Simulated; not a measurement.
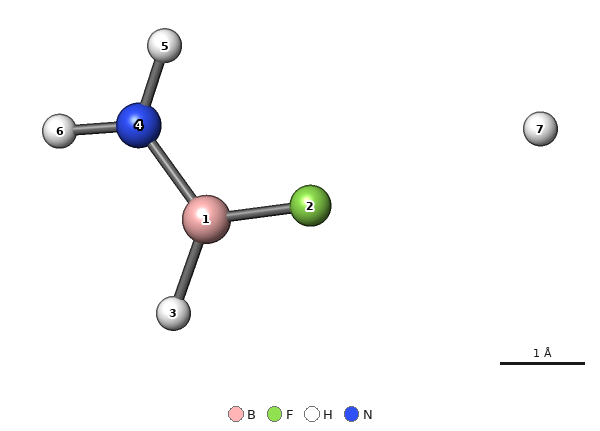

**Figure 1.** The input geometry (ball-and-stick view, seen on its broad side; atoms are numbered from 1 in the order of the input).

**Nudged elastic band, with input and output: BNH₄F**

The run: nudged elastic band of BNH₄F, multiplicity 2. Method and program: UKS PBE-D4/def2-SVP.

It belongs to a series of runs on one base structure; here: band between the two ends. Figures and captions count atoms from 1; the log counts them from 0 in places.

The input:
```yaml
crystal:
  periodic: [false, false, false]
  atoms:
    - { symbol: B, position_ang: [0.005975, -0.01071, -0.255275] }
    - { symbol: F, position_ang: [0.198709, -0.528142, 0.975074] }
    - { symbol: H, position_ang: [0.96073, 0.427578, -0.872392] }
    - { symbol: "N", position_ang: [-1.285387, 0.013316, -0.797625] }
    - { symbol: H, position_ang: [-2.105214, -0.334373, -0.298287] }
    - { symbol: H, position_ang: [-1.483917, 0.389958, -1.723055] }
    - { symbol: H, position_ang: [-0.205297, 0.042373, 3.881559] }
magnetization:
  spin_polarized: true
  initial_magnetization: 1
basis:
  gaussian: { orbitals: def2-SVP }
hamiltonian:
  xc: pbe
  dispersion: d4
neb:
  order_check: false
  images: 5
  f_tol: 0.05
  max_iterations: 60
  final_atoms:
    - { symbol: B, position_ang: [-0.02688286, -0.09807587, -0.12220789] }
    - { symbol: F, position_ang: [-0.1117644, 0.13710351, 2.48930221] }
    - { symbol: H, position_ang: [1.02598337, 0.30568663, -0.56509407] }
    - { symbol: "N", position_ang: [-1.2781285, -0.03033812, -0.69646409] }
    - { symbol: H, position_ang: [-2.12590303, -0.38904648, -0.25075448] }
    - { symbol: H, position_ang: [-1.45921542, 0.42047739, -1.60070059] }
    - { symbol: H, position_ang: [0.06150985, -0.34580705, 1.65591792] }
  initial_path:
    images:
      - { positions_ang: [[0.005975, -0.01071, -0.255275], [0.198709, -0.528142, 0.975074], [0.96073, 0.427578, -0.872392], [-1.285387, 0.013316, -0.797625], [-2.105214, -0.334373, -0.298287], [-1.483917, 0.389958, -1.723055], [-0.205297, 0.042373, 3.881559]] }
      - { positions_ang: [[0.00367489, -0.00699127, -0.17148895], [0.13583202, -0.3561322, 1.17204746], [0.98227954, 0.28642254, -0.78363282], [-1.30646572, 0.01156758, -0.78823458], [-2.07605194, -0.49237574, -0.42308794], [-1.52301462, 0.53655098, -1.61195196], [-0.13065517, 0.02095811, 3.51634779]] }
      - { positions_ang: [[0.00137478, -0.00327254, -0.08770289], [0.07295504, -0.1841224, 1.36902091], [1.00382909, 0.14526708, -0.69487364], [-1.32754443, 0.00981916, -0.77884417], [-2.04688989, -0.65037848, -0.54788888], [-1.56211225, 0.68314397, -1.50084892], [-0.05601335, -0.00045678, 3.15113658]] }
      - { positions_ang: [[-0.00092534, 0.00044618, -0.00391684], [0.01007807, -0.01211261, 1.56599437], [1.02537863, 0.00411162, -0.60611446], [-1.34862315, 0.00807074, -0.76945375], [-2.01772783, -0.80838122, -0.67268982], [-1.60120987, 0.82973695, -1.38974587], [0.01862848, -0.02187166, 2.78592537]] }
      - { positions_ang: [[-0.00957784, -0.0323945, -0.04334719], [-0.03053609, 0.0376261, 1.87376365], [1.02558021, 0.10463662, -0.592441], [-1.32512493, -0.00473221, -0.74512386], [-2.05378623, -0.66860297, -0.53204471], [-1.55387839, 0.69331709, -1.46006411], [0.03292227, -0.12985013, 2.40925622]] }
      - { positions_ang: [[-0.01823035, -0.06523519, -0.08277754], [-0.07115024, 0.08736481, 2.18153293], [1.02578179, 0.20516163, -0.57876753], [-1.30162672, -0.01753517, -0.72079398], [-2.08984463, -0.52882473, -0.3913996], [-1.5065469, 0.55689724, -1.53038235], [0.04721606, -0.23782859, 2.03258707]] }
      - { positions_ang: [[-0.02688286, -0.09807587, -0.12220789], [-0.1117644, 0.13710351, 2.48930221], [1.02598337, 0.30568663, -0.56509407], [-1.2781285, -0.03033812, -0.69646409], [-2.12590303, -0.38904648, -0.25075448], [-1.45921542, 0.42047739, -1.60070059], [0.06150985, -0.34580705, 1.65591792]] }
```

Hardware: 1 thread of Arm Neoverse V1, 24 GiB of memory available, shared host.

Run as:
```bash
dft run input.yaml --threads 1 --pin off --max-ram 2048MiB --backend cpu --events-out ev --progress --plain --runs-dir out
```

Output:
```
Engine: dft, aarch64-unknown-linux-gnu
Functional definition: PBE
  parameter kappa = 0.804
  parameter beta = 0.06672455060314922
  exchange = pbe_x(kappa = kappa, mu = beta*pi^2/3)
  correlation = pbe_c(beta = beta)
706 factors; their error is unknown
mean field evaluation 1: about -4932.2676 eV, gradient 4.1e1 eV
mean field evaluation 2: about -4915.3454 eV, gradient 7.0e1 eV
mean field evaluation 4: about -4938.8597 eV, gradient 5.5e0 eV
mean field evaluation 8: about -4938.9510 eV, gradient 2.2e-1 eV
mean field evaluation 16: about -4938.9219 eV, gradient 4.3e-5 eV
mean field -4938.92193148 eV, -181.5020332604 hartree, gradient 4.4e-5 eV, S^2 0.750001; 0 other end points of the search recorded, 0 dependent functions left out
the calculation of the forces begins
reference -4938.92197185 eV, -181.5020347438 hartree; 13, 12 occupied and 49, 50 virtual orbitals, 706 factors
706 factors; their error is unknown
mean field evaluation 32: about -4937.7089 eV, gradient 2.7e-5 eV
mean field -4937.70894315 eV, -181.4574567616 hartree, gradient 2.7e-5 eV, S^2 0.752876; 0 other end points of the search recorded, 0 dependent functions left out
[... from here on the field's lines of each further geometry are left out, up to the last ...]
NEB iter   1: max|band force component| = 3.608e2 eV/Å  barrier→ = 56.9915 eV  barrier← = 55.7827 eV  Δτ_max = 0.2000 Å  (219 SCF iters)
NEB iter   2: max|band force component| = 2.963e2 eV/Å  barrier→ = 45.3659 eV  barrier← = 44.1571 eV  Δτ_max = 0.2000 Å  (161 SCF iters)
NEB iter   3: max|band force component| = 1.358e2 eV/Å  barrier→ = 18.2193 eV  barrier← = 17.0105 eV  Δτ_max = 0.1831 Å  (167 SCF iters)
NEB iter   4: max|band force component| = 6.292e1 eV/Å  barrier→ = 9.3357 eV  barrier← = 8.1269 eV  Δτ_max = 0.1915 Å  (160 SCF iters)
NEB iter   5: max|band force component| = 2.730e1 eV/Å  barrier→ = 5.1363 eV  barrier← = 3.9275 eV  Δτ_max = 0.1834 Å  (168 SCF iters)
NEB iter   6: max|band force component| = 1.508e1 eV/Å  barrier→ = 3.8509 eV  barrier← = 2.6421 eV  Δτ_max = 0.1966 Å  (162 SCF iters)
NEB iter   7: max|band force component| = 1.060e1 eV/Å  barrier→ = 3.6711 eV  barrier← = 2.4623 eV  Δτ_max = 0.1010 Å  (187 SCF iters)
NEB iter   8: max|band force component| = 8.787e0 eV/Å  barrier→ = 2.5945 eV  barrier← = 1.3857 eV  Δτ_max = 0.1021 Å  (151 SCF iters)
NEB iter   9: max|band force component| = 4.610e0 eV/Å  barrier→ = 1.8199 eV  barrier← = 0.6111 eV  Δτ_max = 0.1001 Å  (147 SCF iters)
NEB iter  10: max|band force component| = 3.066e0 eV/Å  barrier→ = 1.6950 eV  barrier← = 0.4862 eV  Δτ_max = 0.1006 Å  (147 SCF iters)
NEB iter  11: max|band force component| = 1.595e0 eV/Å  barrier→ = 1.6437 eV  barrier← = 0.4349 eV  Δτ_max = 0.2000 Å  (151 SCF iters)
NEB iter  12: max|band force component| = 2.694e0 eV/Å  barrier→ = 1.5827 eV  barrier← = 0.3739 eV  Δτ_max = 0.0993 Å  (159 SCF iters)
NEB iter  13: max|band force component| = 2.779e-1 eV/Å  barrier→ = 1.5563 eV  barrier← = 0.3475 eV  CI = image 4  Δτ_max = 0.1969 Å  (149 SCF iters)
NEB iter  14: max|band force component| = 4.822e0 eV/Å  barrier→ = 1.9471 eV  barrier← = 0.7383 eV  CI = image 3  Δτ_max = 0.1018 Å  (165 SCF iters)
NEB iter  15: max|band force component| = 4.490e0 eV/Å  barrier→ = 1.9407 eV  barrier← = 0.7319 eV  CI = image 3  Δτ_max = 0.2000 Å  (150 SCF iters)
NEB iter  16: max|band force component| = 3.577e0 eV/Å  barrier→ = 1.7684 eV  barrier← = 0.5596 eV  CI = image 3  Δτ_max = 0.2000 Å  (155 SCF iters)
NEB iter  17: max|band force component| = 3.345e0 eV/Å  barrier→ = 1.7693 eV  barrier← = 0.5605 eV  CI = image 3  Δτ_max = 0.2000 Å  (156 SCF iters)
NEB iter  18: max|band force component| = 3.315e0 eV/Å  barrier→ = 2.0452 eV  barrier← = 0.8364 eV  CI = image 3  Δτ_max = 0.2000 Å  (160 SCF iters)
NEB iter  19: max|band force component| = 2.792e0 eV/Å  barrier→ = 2.1490 eV  barrier← = 0.9402 eV  CI = image 3  Δτ_max = 0.2000 Å  (157 SCF iters)
NEB iter  20: max|band force component| = 2.268e0 eV/Å  barrier→ = 2.0297 eV  barrier← = 0.8209 eV  CI = image 3  Δτ_max = 0.2000 Å  (152 SCF iters)
NEB iter  21: max|band force component| = 1.764e0 eV/Å  barrier→ = 1.7929 eV  barrier← = 0.5841 eV  CI = image 3  Δτ_max = 0.1999 Å  (153 SCF iters)
NEB iter  22: max|band force component| = 3.998e0 eV/Å  barrier→ = 1.6055 eV  barrier← = 0.3967 eV  CI = image 4  Δτ_max = 0.2000 Å  (157 SCF iters)
NEB iter  23: max|band force component| = 2.393e0 eV/Å  barrier→ = 1.5885 eV  barrier← = 0.3797 eV  CI = image 4  Δτ_max = 0.1958 Å  (164 SCF iters)
NEB iter  24: max|band force component| = 2.201e0 eV/Å  barrier→ = 1.4531 eV  barrier← = 0.2443 eV  CI = image 4  Δτ_max = 0.1990 Å  (157 SCF iters)
NEB iter  25: max|band force component| = 2.196e0 eV/Å  barrier→ = 1.4364 eV  barrier← = 0.2276 eV  CI = image 4  Δτ_max = 0.0996 Å  (155 SCF iters)
NEB iter  26: max|band force component| = 8.784e-1 eV/Å  barrier→ = 1.4344 eV  barrier← = 0.2256 eV  CI = image 4  Δτ_max = 0.1403 Å  (154 SCF iters)
NEB iter  27: max|band force component| = 1.197e0 eV/Å  barrier→ = 1.4341 eV  barrier← = 0.2253 eV  CI = image 4  Δτ_max = 0.0434 Å  (136 SCF iters)
NEB iter  28: max|band force component| = 1.888e-1 eV/Å  barrier→ = 1.4338 eV  barrier← = 0.2250 eV  CI = image 4  Δτ_max = 0.0251 Å  (138 SCF iters)
NEB iter  29: max|band force component| = 1.498e-1 eV/Å  barrier→ = 1.4337 eV  barrier← = 0.2249 eV  CI = image 4  Δτ_max = 0.0709 Å  (134 SCF iters)
NEB iter  30: max|band force component| = 5.670e-2 eV/Å  barrier→ = 1.4337 eV  barrier← = 0.2249 eV  CI = image 4  Δτ_max = 0.0836 Å  (139 SCF iters)
NEB iter  31: max|band force component| = 7.661e-2 eV/Å  barrier→ = 1.4336 eV  barrier← = 0.2248 eV  CI = image 4  Δτ_max = 0.0419 Å  (137 SCF iters)
NEB iter  32: max|band force component| = 5.807e-2 eV/Å  barrier→ = 1.4336 eV  barrier← = 0.2248 eV  CI = image 4  Δτ_max = 0.0419 Å  (137 SCF iters)
NEB iter  33: max|band force component| = 8.874e-2 eV/Å  barrier→ = 1.4336 eV  barrier← = 0.2248 eV  CI = image 4  Δτ_max = 0.0210 Å  (132 SCF iters)
NEB iter  34: max|band force component| = 1.360e-1 eV/Å  barrier→ = 1.4336 eV  barrier← = 0.2248 eV  CI = image 4  Δτ_max = 0.0105 Å  (131 SCF iters)
the calculation of the forces begins
reference -4937.64327930 eV, -181.4550436596 hartree; 13, 12 occupied and 49, 50 virtual orbitals, 706 factors
706 factors; their error is unknown
mean field evaluation 1408: about -4937.4854 eV, gradient 1.1e-3 eV
mean field -4937.48543347 eV, -181.4492429321 hartree, gradient 2.1e-5 eV, S^2 0.751483; 1 other end points of the search recorded, 0 dependent functions left out
the calculation of the forces begins
reference -4937.48546304 eV, -181.4492440188 hartree; 13, 12 occupied and 49, 50 virtual orbitals, 706 factors
NEB iter  35: max|band force component| = 2.121e-2 eV/Å  barrier→ = 1.4336 eV  barrier← = 0.2248 eV  CI = image 4  Δτ_max = 0.0000 Å  (264 SCF iters)
```

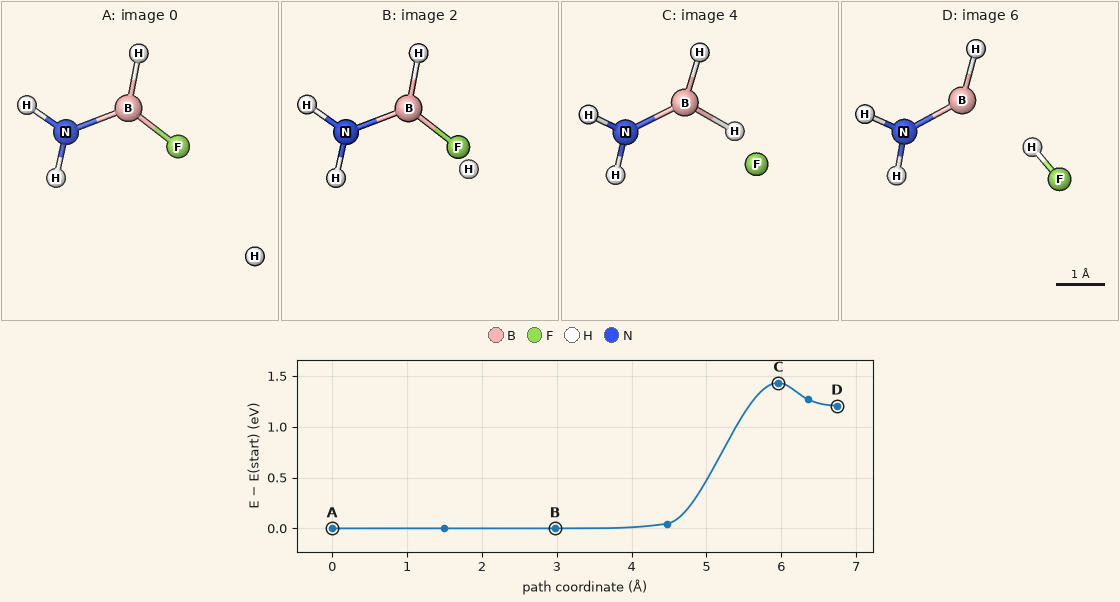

**Figure 2.** Images of the last band (counted from 0; ball-and-stick, seen at a tilt) above the energy along the path; the line is a cubic interpolation that uses the forces. The highest image is number 4, 1.434 eV above the start and 0.225 eV above the end (the climbing image); the end lies 1.209 eV above the start. The path is 6.75 Å long. The band converged in 35 iterations.

```
Total energy: -4937.54944332 eV, -181.4515952508 hartree
Atom 0 at    -0.034933    -0.080238     0.092137 Å, force    -0.000059    -0.000078    -0.000045 eV/Å
Atom 1 at    -0.201659     0.496949     1.984993 Å, force     0.000027    -0.000006     0.000029 eV/Å
Atom 2 at     1.037127     0.265983    -0.349019 Å, force    -0.000024     0.000008     0.000031 eV/Å
Atom 3 at    -1.253987    -0.075607    -0.573984 Å, force    -0.000180     0.000027    -0.000176 eV/Å
Atom 4 at    -2.133284    -0.368431    -0.146639 Å, force     0.000079    -0.000035     0.000088 eV/Å
Atom 5 at    -1.359977     0.288044    -1.523250 Å, force     0.000128     0.000026     0.000051 eV/Å
Atom 6 at     0.032312    -0.526699     1.425761 Å, force     0.000027     0.000058     0.000022 eV/Å
Dipole moment:    -0.374871    -0.148358    -0.468474 e Å
this run last wrote the band of iteration 35 to [file]
```

The last band as extended XYZ (Å, eV, eV/Å):
```
7
Properties=species:S:1:pos:R:3:forces:R:3 image=0 energy=-4938.98306
B     0.0060   -0.0107   -0.2553   -0.0002   0.0031  -0.0068
F     0.1987   -0.5281    0.9751    0.0024   0.0074  -0.0021
H     0.9607    0.4276   -0.8724   -0.0082  -0.0140   0.0070
N    -1.2854    0.0133   -0.7976    0.0049   0.0168  -0.0131
H    -2.1052   -0.3344   -0.2983   -0.0023  -0.0172   0.0039
H    -1.4839    0.3900   -1.7231    0.0036   0.0034   0.0104
H    -0.2053    0.0424    3.8816   -0.0002   0.0006   0.0008
7
Properties=species:S:1:pos:R:3:forces:R:3 image=1 energy=-4938.98259
B    -0.1598    0.2370   -0.1685    0.0007   0.0002   0.0006
F    -0.2587    0.3419    1.1723   -0.0009   0.0004  -0.0002
H     0.9226    0.4083   -0.6996   -0.0002   0.0001   0.0008
N    -1.3012   -0.0660   -0.9217    0.0016   0.0006  -0.0030
H    -2.2205   -0.2145   -0.5026   -0.0010   0.0004   0.0015
H    -1.2802   -0.1548   -1.9361   -0.0004  -0.0013   0.0011
H     0.3834   -0.5518    3.9661    0.0002  -0.0004  -0.0009
7
Properties=species:S:1:pos:R:3:forces:R:3 image=2 energy=-4938.98300
B    -0.0672    0.4754   -0.1389    0.0007  -0.0026  -0.0127
F    -0.0823    0.9849    1.1091   -0.0048   0.0005   0.0036
H     0.9635    0.5193   -0.7866   -0.0014   0.0013   0.0061
N    -1.2332   -0.0936   -0.6671    0.0212   0.0062  -0.0003
H    -2.1114   -0.1472   -0.1491   -0.0033  -0.0002  -0.0009
H    -1.2684   -0.4905   -1.6044   -0.0135  -0.0036   0.0013
H    -0.1154   -1.2484    3.1469    0.0009  -0.0016   0.0029
7
Properties=species:S:1:pos:R:3:forces:R:3 image=3 energy=-4938.93743
B    -0.1431    0.4057    0.2039   -0.0185   0.0586   0.0064
F    -0.3221    0.9963    1.4065   -0.0108   0.0312  -0.0616
H     0.9854    0.2771   -0.2379   -0.0076   0.0248   0.0087
N    -1.2615   -0.0017   -0.5378   -0.0131   0.0223   0.0112
H    -2.2179    0.0796   -0.1896   -0.0061   0.0414  -0.0069
H    -1.1883   -0.3886   -1.4769    0.0232  -0.0567   0.0172
H     0.2331   -1.3684    1.7418    0.0328  -0.1215   0.0249
7
Properties=species:S:1:pos:R:3:forces:R:3 image=4 energy=-4937.54941
B    -0.0349   -0.0802    0.0921   -0.0001  -0.0001   0.0000
F    -0.2017    0.4969    1.9850    0.0000   0.0000   0.0000
H     1.0371    0.2660   -0.3490    0.0000   0.0000   0.0000
N    -1.2540   -0.0756   -0.5740   -0.0002   0.0000  -0.0002
H    -2.1333   -0.3684   -0.1466    0.0001   0.0000   0.0001
H    -1.3600    0.2880   -1.5232    0.0001   0.0000   0.0001
H     0.0323   -0.5267    1.4258    0.0000   0.0001   0.0000
7
Properties=species:S:1:pos:R:3:forces:R:3 image=5 energy=-4937.71165
B    -0.0206   -0.1581   -0.0555    0.0153  -0.0714  -0.1332
F    -0.1512    0.3134    2.2131    0.0231  -0.0825   0.2033
H     1.0493    0.2453   -0.4480    0.0139  -0.0247  -0.0914
N    -1.2662   -0.0410   -0.6347   -0.0035  -0.0089  -0.0638
H    -2.1272   -0.3698   -0.1928    0.0131  -0.0334  -0.0449
H    -1.4233    0.4422   -1.5236   -0.0472   0.0598  -0.0255
H     0.0247   -0.4321    1.5513   -0.0148   0.1610   0.1556
7
Properties=species:S:1:pos:R:3:forces:R:3 image=6 energy=-4937.77425
B    -0.0269   -0.0981   -0.1222   -0.0204  -0.0009  -0.0181
F    -0.1118    0.1371    2.4893   -0.0022  -0.0106  -0.0047
H     1.0260    0.3057   -0.5651    0.0004  -0.0016  -0.0001
N    -1.2781   -0.0303   -0.6965    0.0129   0.0041  -0.0061
H    -2.1259   -0.3890   -0.2508    0.0123   0.0064  -0.0035
H    -1.4592    0.4205   -1.6007   -0.0045  -0.0088   0.0157
H     0.0615   -0.3458    1.6559    0.0014   0.0115   0.0168
```

Key numbers:

- outcome: converged
- highest image above the start: 1.434 eV
- highest image above the end: 0.225 eV
- wall time: 6.1 min
- peak memory: 0.12 GiB

Whether the highest image is a saddle point, and of what order, was not checked.
